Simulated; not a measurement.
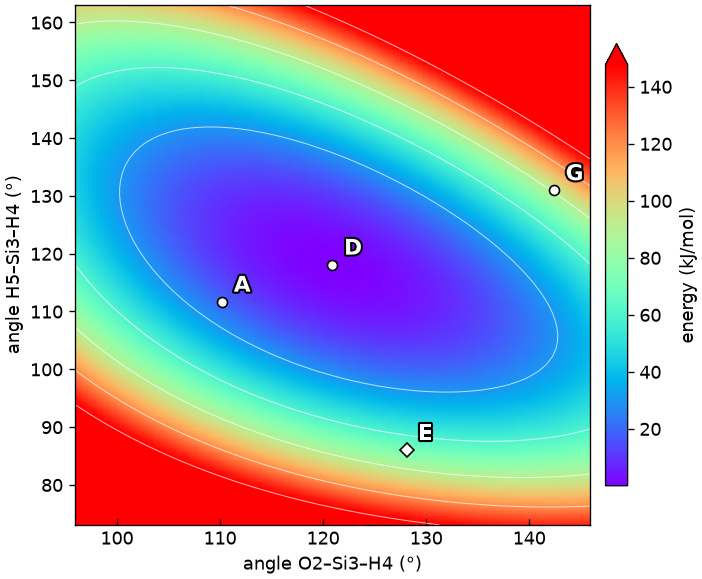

H₂LiOSi, SMILES [Li][O][SiH2+], charge +1. The first coordinate is: angle O2–Si3–H4; the second: angle H5–Si3–H4. Nothing is relaxed (all other coordinates rigid). Grid: 15 × 15 points; 216 points were computed and 9 follow by symmetry. Points are written as (first, second). All energies are given in kJ/mol relative to the relaxed molecule at the same level. Method: RKS CAM-B3LYP-D4/def2-TZVP.

Drawn: a smooth colour map with a few white contour lines, one colour for all values above the top of the scale, lettered points. Between grid points the surface is interpolated.

Is G the lowest point of the computed grid?

Answer. No. G lies 92 kJ/mol above the lowest grid point, which is at (120.9°, 118.1°).

Rank the lettered points by energy, lowest first.

Answer. D (0 kJ/mol), A (20 kJ/mol), E (72 kJ/mol), G (92 kJ/mol).

Timing: the run behind this (5 atoms in its input) needed 8 min on one thread of Arm Neoverse V2. The host was shared, and the program was a development build.
